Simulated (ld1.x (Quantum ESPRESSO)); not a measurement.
## As: pseudopotential generation

- system: arsenic (As, Z = 33), core [Ne], reference valence 3s2 3p6 3d10 4s2 4p1.5 (an ion of charge +1.5), valence charge 23.
- method: PAW potential, PBEsol, scalar-relativistic, made with ld1.x (Quantum ESPRESSO) 7.5

### Input file
```
 &input
   title='As', zed=33., rel=1, dft='PBESOL', iswitch=3,
   config='[Ar] 3d10 4s2 4p1.5',
   nld=3, rlderiv=1.25, eminld=-17.0, emaxld=5.0, deld=0.04
 /
 &inputp
   pseudotype=3, lpaw=.true., tm=.true., lloc=-2, rcloc=1.05,
   nlcc=.true., new_core_ps=.true., rcore=0.65,
   which_augfun='BESSEL', rmatch_augfun=0.90,
   file_pseudopw='As.UPF', file_wfcaegen='ae.wfc', file_wfcncgen='nc.wfc', file_beta='beta', file_chi='chi', file_wfcusgen='us.wfc'
 /
6
3S  1  0   2.00   0.00  0.85  1.15  0.0
4S  2  0   2.00   0.00  0.85  1.15  0.0
3P  2  1   6.00   0.00  0.85  1.10  0.0
4P  3  1   1.50   0.00  0.85  1.10  0.0
3D  3  2  10.00   0.00  0.85  1.14  0.0
3D  3  2   0.00  -3.60  0.85  1.14  0.0
 &test
   configts(1)='3s2 3p6 3d10 4s2 4p1.5'
 /
```

### Input of the test run
```
 &input
   title='As', zed=33., rel=1, dft='PBESOL', iswitch=2,
   config='[Ar] 3d10 4s2 4p1.5'
 /
 &test
   file_pseudo='As.UPF', nconf=8,
   configts(1)='3s2 3p6 3d10 4s2 4p1.5',
   configts(2)='3s2 3p6 3d10 4s2 4p3',
   configts(3)='3s2 3p6 3d10 4s2 4p2',
   configts(4)='3s2 3p6 3d10 4s2 4p1',
   configts(5)='3s2 3p5 3d10 4s2 4p3',
   configts(6)='3s2 3p6 3d9 4s2 4p4',
   configts(7)='3s2 3p6 3d9 4s2 4p3',
   configts(8)='3s2 3p6 3d10 4s1 4p0'
 /
```

Hardware: 1 CPU thread, shared host.

Launched with:
```bash
ld1.x < As.in > As.out
```

### Log
```
     Program LD1 v.7.5
     --------------------------- All-electron run ----------------------------

     As
     scalar relativistic calculation

     atomic number is 33.00
     dft =PBESOL   lsd =0 sic =0 latt =0  beta=0.20 tr2=1.0E-14
     Exchange-correlation= PBESOL
                           (   1   4  10   8   0   0   0)
     mesh =1209 r(mesh) =  99.83237 a.u. xmin = -7.00 dx = 0.01250
     1 Ry =  13.60569312 eV, c = 137.03599908

     n l     nl                  e(Ry)          e(Ha)          e(eV)
     1 0     1S 1( 2.00)      -861.8190      -430.9095    -11725.6446
     2 0     2S 1( 2.00)      -110.3216       -55.1608     -1501.0018
     2 1     2P 1( 6.00)       -96.9047       -48.4524     -1318.4560
     3 0     3S 1( 2.00)       -15.0885        -7.5442      -205.2895
     3 1     3P 1( 6.00)       -10.9401        -5.4700      -148.8476
     3 2     3D 1(10.00)        -4.1148        -2.0574       -55.9850
     4 0     4S 1( 2.00)        -2.0806        -1.0403       -28.3086
     4 1     4P 1( 1.50)        -1.3158        -0.6579       -17.9027

     final scf error:  4.1E-15 reached in  34 iterations

     Etot =   -4517.168608 Ry,   -2258.584304 Ha,  -61459.209868 eV

     Ekin =    4603.799959 Ry,    2301.899979 Ha,   62637.889442 eV
     Encl =  -10857.050783 Ry,   -5428.525391 Ha, -147717.701172 eV
     Eh   =    1899.232875 Ry,     949.616438 Ha,   25840.379669 eV
     Exc  =    -163.150660 Ry,     -81.575330 Ha,   -2219.777807 eV

     normalization and overlap integrals

     s(1S/1S) =  1.000000  <r> =   0.0455  <r2> =    0.0028  r(max) =   0.0299
     s(2S/2S) =  1.000000  <r> =   0.2029  <r2> =    0.0485  r(max) =   0.1701
     s(2P/2P) =  1.000000  <r> =   0.1773  <r2> =    0.0385  r(max) =   0.1358
     s(3S/3S) =  1.000000  <r> =   0.5987  <r2> =    0.4132  r(max) =   0.5239
     s(3P/3P) =  1.000000  <r> =   0.6174  <r2> =    0.4480  r(max) =   0.5239
     s(3D/3D) =  1.000000  <r> =   0.6766  <r2> =    0.5780  r(max) =   0.4740
     s(4S/4S) =  1.000000  <r> =   1.8397  <r2> =    3.8573  r(max) =   1.5738
     s(4P/4P) =  1.000000  <r> =   2.2157  <r2> =    5.6498  r(max) =   1.8515

     ------------------------ End of All-electron run ------------------------

     --------------------- Generating PAW atomic setup --------------------

      Generating local potential from pseudized AE potential:
      Matching radius rcloc =   1.0500
      Enforcing V''(0)=0 (lloc=-2)

      Local pseudo, rcloc= 1.055 Estimated cut-off energy=    28.15 Ry

      Computing core charge for nlcc:

       r > 0.66 : true rho core
      Core charge pseudized with two Bessel functions
      Integrated core pseudo-charge :   0.22
      Wfc-us  3S rcutus= 1.137  Estimated cut-off energy=    43.42 Ry
      Wfc-us  4S rcutus= 1.137  Estimated cut-off energy=    89.98 Ry
      Wfc-us  3P rcutus= 1.109  Estimated cut-off energy=    69.72 Ry
      Wfc-us  4P rcutus= 1.109  Estimated cut-off energy=   132.43 Ry
      Wfc-us  3D rcutus= 1.137  Estimated cut-off energy=    91.65 Ry
      Wfc-us  3D rcutus= 1.137  Estimated cut-off energy=    98.32 Ry

     Required augmentation: BESSEL   radius:    0.900000
     Suggested rho cutoff for augmentation: 120.42 Ry

     Estimated PAW energy = -766.735533 Ryd

     The PAW screened D coefficients
    -5.76879     1.64934     0.00000     0.00000     0.00000     0.00000
     1.64934    -0.26329     0.00000     0.00000     0.00000     0.00000
     0.00000     0.00000    -9.54114    -1.97112     0.00000     0.00000
     0.00000     0.00000    -1.97112    -3.59926     0.00000     0.00000
     0.00000     0.00000     0.00000     0.00000    -5.76174    -3.05024
     0.00000     0.00000     0.00000     0.00000    -3.05024    -1.61289

     The PAW descreened D coefficients (US)
    -3.92929    -2.65997     0.00000     0.00000     0.00000     0.00000
    -2.65997    -4.12202     0.00000     0.00000     0.00000     0.00000
     0.00000     0.00000    -2.97044    -4.61481     0.00000     0.00000
     0.00000     0.00000    -4.61481    -6.67028     0.00000     0.00000
     0.00000     0.00000     0.00000     0.00000     2.92368     1.68918
     0.00000     0.00000     0.00000     0.00000     1.68918     0.97349

     ------------------- End of pseudopotential generation -------------------

     --------------------------- All-electron run ----------------------------

     As
     scalar relativistic calculation

     atomic number is 33.00
     dft = SLA  PW   PSX  PSC   lsd =0 sic =0 latt =0  beta=0.20 tr2=1.0E-14
     Exchange-correlation=  SLA  PW   PSX  PSC
                           (   1   4  10   8   0   0   0)
     mesh =1209 r(mesh) =  99.83237 a.u. xmin = -7.00 dx = 0.01250
     1 Ry =  13.60569312 eV, c = 137.03599908

     n l     nl                  e(Ry)          e(Ha)          e(eV)
     1 0     1S 1( 2.00)      -861.8190      -430.9095    -11725.6446
     2 0     2S 1( 2.00)      -110.3216       -55.1608     -1501.0018
     2 1     2P 1( 6.00)       -96.9047       -48.4524     -1318.4560
     3 0     3S 1( 2.00)       -15.0885        -7.5442      -205.2895
     3 1     3P 1( 6.00)       -10.9401        -5.4700      -148.8476
     3 2     3D 1(10.00)        -4.1148        -2.0574       -55.9850
     4 0     4S 1( 2.00)        -2.0806        -1.0403       -28.3086
     4 1     4P 1( 1.50)        -1.3158        -0.6579       -17.9027

     final scf error:  4.1E-15 reached in  34 iterations

     Etot =   -4517.168608 Ry,   -2258.584304 Ha,  -61459.209868 eV

     Ekin =    4603.799959 Ry,    2301.899979 Ha,   62637.889442 eV
     Encl =  -10857.050783 Ry,   -5428.525391 Ha, -147717.701172 eV
     Eh   =    1899.232875 Ry,     949.616438 Ha,   25840.379669 eV
     Exc  =    -163.150660 Ry,     -81.575330 Ha,   -2219.777807 eV

     normalization and overlap integrals

     s(1S/1S) =  1.000000  <r> =   0.0455  <r2> =    0.0028  r(max) =   0.0299
     s(2S/2S) =  1.000000  <r> =   0.2029  <r2> =    0.0485  r(max) =   0.1701
     s(2P/2P) =  1.000000  <r> =   0.1773  <r2> =    0.0385  r(max) =   0.1358
     s(3S/3S) =  1.000000  <r> =   0.5987  <r2> =    0.4132  r(max) =   0.5239
     s(3P/3P) =  1.000000  <r> =   0.6174  <r2> =    0.4480  r(max) =   0.5239
     s(3D/3D) =  1.000000  <r> =   0.6766  <r2> =    0.5780  r(max) =   0.4740
     s(4S/4S) =  1.000000  <r> =   1.8397  <r2> =    3.8573  r(max) =   1.5738
     s(4P/4P) =  1.000000  <r> =   2.2157  <r2> =    5.6498  r(max) =   1.8515

     ------------------------ End of All-electron run ------------------------

     Computing logarithmic derivative in   1.24890
     Computing logarithmic derivative in   1.24890
     Computing the partial wave expansion
     R is outside the sphere for l=    0 j= 0.00
     R is outside the sphere for l=    0 j= 0.00
     R is outside the sphere for l=    1 j= 0.00
     R is outside the sphere for l=    1 j= 0.00
     R is outside the sphere for l=    2 j= 0.00
     R is outside the sphere for l=    2 j= 0.00

     ---------------------- Testing the pseudopotential ----------------------

     As
     scalar relativistic calculation

     atomic number is 33.00   valence charge is 23.00
     dft = SLA  PW   PSX  PSC   lsd =0 sic =0 latt =0  beta=0.20 tr2=1.0E-14
     mesh =1209 r(mesh) =  99.83237 xmin = -7.00 dx = 0.01250

     n l     nl             e AE (Ry)        e PS (Ry)    De AE-PS (Ry)
     1 0     3S   1( 2.00)      -15.08850      -15.08817       -0.00032
     2 1     3P   1( 6.00)      -10.94010      -10.93977       -0.00032
     3 2     3D   1(10.00)       -4.11482       -4.11452       -0.00030
     2 0     4S   1( 2.00)       -2.08064       -2.08060       -0.00005
     3 1     4P   1( 1.50)       -1.31582       -1.31577       -0.00005

     eps = 9.5E-15  iter = 10

     Etot =   -4517.168608 Ry,   -2258.584304 Ha,  -61459.209868 eV
     Etotps =  -766.735160 Ry,    -383.367580 Ha,  -10431.963292 eV

     Ekin =     727.382936 Ry,     363.691468 Ha,    9896.549004 eV
     Encl =   -1866.788178 Ry,    -933.394089 Ha,  -25398.947069 eV
     Ehrt =     535.821467 Ry,     267.910734 Ha,    7290.222454 eV
     Ecxc =    -163.151385 Ry,     -81.575693 Ha,   -2219.787681 eV
     (Ecc =      -0.311397 Ry,      -0.155698 Ha,      -4.236765 eV)

     ---------------------- End of pseudopotential test ----------------------
```

### Output of the test run (extracts)
```
     ---------------------- Testing the pseudopotential ----------------------

     As
     scalar relativistic calculation

     atomic number is 33.00   valence charge is 23.00
     dft =SLA  PW   PSX  PSC   lsd =0 sic =0 latt =0  beta=0.20 tr2=1.0E-14
     mesh =1209 r(mesh) =  99.83237 xmin = -7.00 dx = 0.01250

     n l     nl             e AE (Ry)        e PS (Ry)    De AE-PS (Ry)
     1 0     3S   1( 2.00)      -15.08850      -15.08817       -0.00032
     2 1     3P   1( 6.00)      -10.94010      -10.93977       -0.00032
     3 2     3D   1(10.00)       -4.11482       -4.11452       -0.00030
     2 0     4S   1( 2.00)       -2.08064       -2.08060       -0.00005
     3 1     4P   1( 1.50)       -1.31582       -1.31577       -0.00005

     eps = 8.3E-15  iter = 11

     Etot =   -4517.168608 Ry,   -2258.584304 Ha,  -61459.209868 eV
     Etotps =  -766.735157 Ry,    -383.367579 Ha,  -10431.963254 eV

     Ekin =     727.382938 Ry,     363.691469 Ha,    9896.549040 eV
     Encl =   -1866.788177 Ry,    -933.394088 Ha,  -25398.947059 eV
     Ehrt =     535.821467 Ry,     267.910733 Ha,    7290.222446 eV
     Ecxc =    -163.151385 Ry,     -81.575693 Ha,   -2219.787680 eV
     (Ecc =      -0.311397 Ry,      -0.155698 Ha,      -4.236765 eV)

     ---------------------- End of pseudopotential test ----------------------

     ---------------------- Testing the pseudopotential ----------------------

     As
     scalar relativistic calculation

     atomic number is 33.00   valence charge is 23.00
     dft =SLA  PW   PSX  PSC   lsd =0 sic =0 latt =0  beta=0.20 tr2=1.0E-14
     mesh =1209 r(mesh) =  99.83237 xmin = -7.00 dx = 0.01250

     n l     nl             e AE (Ry)        e PS (Ry)    De AE-PS (Ry)
     1 0     3S   1( 2.00)      -13.95782      -13.93277       -0.02505  !
     2 1     3P   1( 6.00)       -9.80962       -9.78483       -0.02479  !
     3 2     3D   1(10.00)       -2.98719       -2.96335       -0.02383  !
     2 0     4S   1( 2.00)       -1.06594       -1.05342       -0.01252  !
     3 1     4P   1( 3.00)       -0.38192       -0.37154       -0.01038  !

     eps = 2.6E-03  iter =201

     Etot =   -4518.415180 Ry,   -2259.207590 Ha,  -61476.170341 eV
     Etotps =  -767.077569 Ry,    -383.538785 Ha,  -10436.622009 eV
     dEtot_ae =      -1.246572 Ry
     dEtot_ps =      -0.342412 Ry,   Delta E=      -0.904160 Ry

     Ekin =     729.080255 Ry,     364.540127 Ha,    9919.642209 eV
     Encl =   -1892.304728 Ry,    -946.152364 Ha,  -25746.117419 eV
     Ehrt =     560.075762 Ry,     280.037881 Ha,    7620.218945 eV
     Ecxc =    -163.928859 Ry,     -81.964429 Ha,   -2230.365743 eV
     (Ecc =      -0.311397 Ry,      -0.155698 Ha,      -4.236765 eV)

     ---------------------- End of pseudopotential test ----------------------

     ---------------------- Testing the pseudopotential ----------------------

     As
     scalar relativistic calculation

     atomic number is 33.00   valence charge is 23.00
     dft =SLA  PW   PSX  PSC   lsd =0 sic =0 latt =0  beta=0.20 tr2=1.0E-14
     mesh =1209 r(mesh) =  99.83237 xmin = -7.00 dx = 0.01250

     n l     nl             e AE (Ry)        e PS (Ry)    De AE-PS (Ry)
     1 0     3S   1( 2.00)      -14.67702      -14.67661       -0.00041
     2 1     3P   1( 6.00)      -10.52874      -10.52834       -0.00040
     3 2     3D   1(10.00)       -3.70484       -3.70447       -0.00037
     2 0     4S   1( 2.00)       -1.71853       -1.71847       -0.00006
     3 1     4P   1( 2.00)       -0.98166       -0.98162       -0.00004

     eps = 7.1E-15  iter = 12

     Etot =   -4517.742078 Ry,   -2258.871039 Ha,  -61467.012316 eV
     Etotps =  -767.308691 Ry,    -383.654345 Ha,  -10439.766576 eV
     dEtot_ae =      -0.573469 Ry
     dEtot_ps =      -0.573534 Ry,   Delta E=       0.000064 Ry

     Ekin =     727.994070 Ry,     363.997035 Ha,    9904.863917 eV
     Encl =   -1876.469950 Ry,    -938.234975 Ha,  -25530.674299 eV
     Ehrt =     544.614760 Ry,     272.307380 Ha,    7409.861293 eV
     Ecxc =    -163.447571 Ry,     -81.723785 Ha,   -2223.817487 eV
     (Ecc =      -0.311397 Ry,      -0.155698 Ha,      -4.236765 eV)

     ---------------------- End of pseudopotential test ----------------------
```

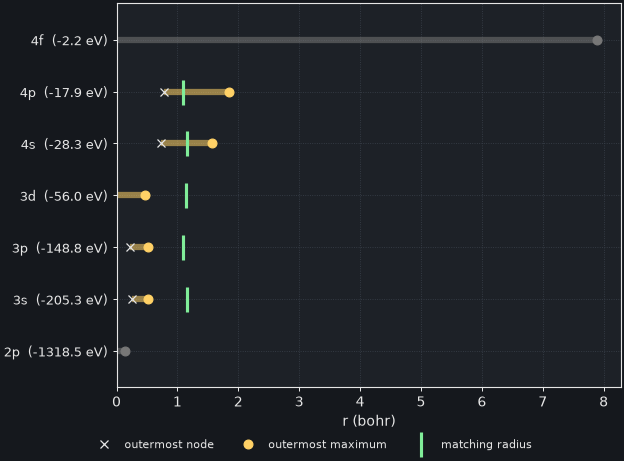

Figure 1. Outer shells of the all-electron reference atom: each bar runs from the outermost node (or the nucleus) to the outermost maximum of u(r); the tick is the radius chosen for the pseudo-wave. Shells without a tick have no pseudo-wave of their own. Levels, nodes and maxima are from ld1.x, scalar-relativistic.

- Radii against the shells: 3s: 1.15 bohr, outside the maximum; 3p: 1.10 bohr, outside the maximum; 3d: 1.14 bohr, outside the maximum; 4s: 1.15 bohr, between node and maximum; 4p: 1.10 bohr, between node and maximum.

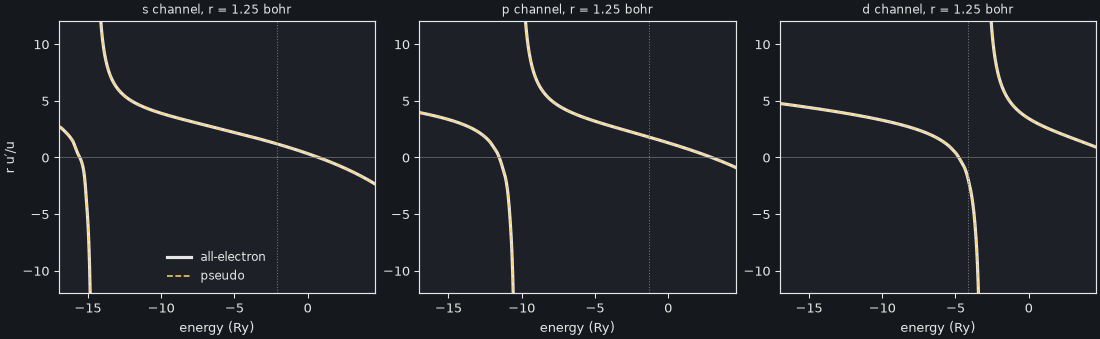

Figure 2. Logarithmic derivatives r u′/u at the test radius against energy, all-electron atom (solid) and pseudo-atom (dashed). Here u = r R(r). The dotted line marks the reference energy of the channel.

- Zeros of the logarithmic derivative: s: all-electron -15.5 and 0.7 Ry, pseudo -15.5 and 0.7 Ry; p: all-electron -11.5 and 3.0 Ry, pseudo -11.5 and 3.0 Ry; d: all-electron -4.8 Ry, pseudo -4.8 Ry.
- Poles, where the radial function vanishes at the test radius: s: all-electron at -14.6 Ry, pseudo at -14.6 Ry; p: all-electron at -10.3 Ry, pseudo at -10.3 Ry; d: all-electron at -3.1 Ry, pseudo at -3.1 Ry.
- Ghost states: the plot shows none: pseudo and all-electron curves have the same branches in all channels drawn. The separate test gives: no ghost state below the valence levels in the s, p, d, f channels.

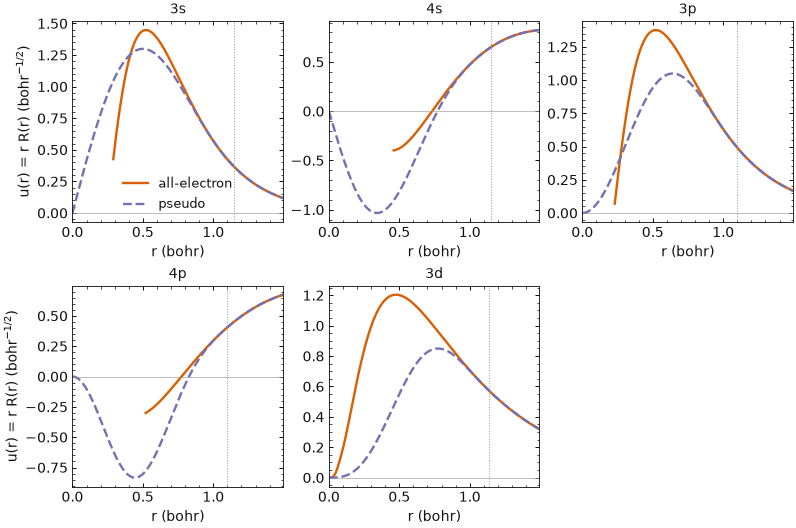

Figure 3. Pseudo-waves (dashed) against the all-electron radial functions (solid). Dotted lines mark the matching radii. The innermost oscillations of some all-electron curves aren't drawn. Pseudo-waves: 3s has no node; 4s has a node at about 0.8 bohr; 3p has no node; 4p has a node at about 0.8 bohr; 3d has no node. A node in 4s and 4p is allowed, since a lower shell of the same l is also in the valence.

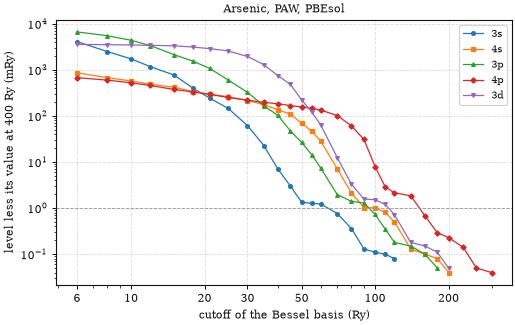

Figure 4. The pseudo-atom Hamiltonian at the reference potential is diagonalised in spherical Bessel functions (20 bohr box) up to the cutoff. Curves: distance of each valence level from its value at 400 Ry.

- Hardest occupied shell: 4p: its level needs 160 Ry to come within 1 mRy, against 120 Ry for 3d.
- Cutoffs from which each level stays within 1 mRy: 3s: 70 Ry; 4s: 110 Ry; 3p: 100 Ry; 4p: 160 Ry; 3d: 120 Ry.
- Cutoffs for 10 and 1 mRy in the occupation-weighted sum of levels: 140 Ry and 230 Ry, on the ladder of cutoffs that was run.

### Summary

- outcome: generated
- cutoffs needed: 140 Ry and 230 Ry (the cutoffs, on a coarse ladder, from which the occupation-weighted sum of valence levels, in a spherical-Bessel basis at the reference potential, stays within 10 and 1 mRy of its value at 400 Ry); ghost states and empty shells don't enter this sum
- ghost test: no ghost state below the valence levels in the s, p, d, f channels (spherical-Bessel basis up to 400 Ry, 20 bohr box)
- configuration tests: test run stopped at test 3 of 7 (negative rho), 1 before it not solved
- lowest eigenvalue of the overlap operator S in a Bessel basis (separate test): 0.094 (s channel)
- largest excitation error among the tests solved: +0.9 meV (all-electron minus pseudo) for 3s2 3p6 3d10 4s2 4p2
- range over which the phases arctan(r u′/u) at the test radius agree within 0.05 rad (a looser test near the poles than one of phase shifts): s: over the whole range computed; p: over the whole range computed; d: over the whole range computed
- wall time: 3.5 s
